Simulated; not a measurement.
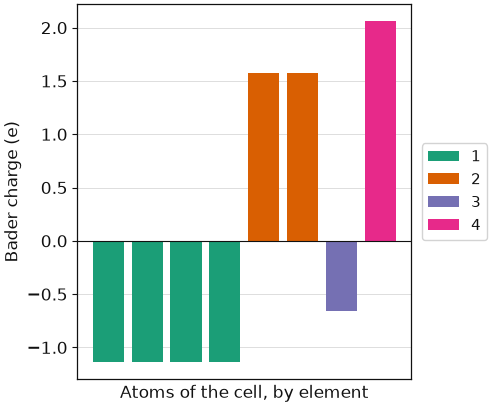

Bader charges of the atoms (positive: electrons lost).

Calculation on LuBi2BrN4, space group P4/mmm (No. 123), 8 atoms in the cell, a structure borrowed from another compound.

DFT with PBE, PAW plane waves, no spin polarisation, 9×9×4 k mesh, 420 eV cutoff.

Question: Which number is which element?

Answer: 1 is N; 2 is Bi; 3 is Br; 4 is Lu. The Bader charges are Lu +2.06 e, Bi +1.57 e, Br −0.66 e and N −1.14 e.

The structure was built from a prototype or by substitution, so it need not be a known phase. Spin-orbit coupling is left out, which matters for Bi and Lu.

Timing: the run behind this (8 atoms in its input) needed 51 s of wall time on one thread (processor not recorded). The program was a development build.
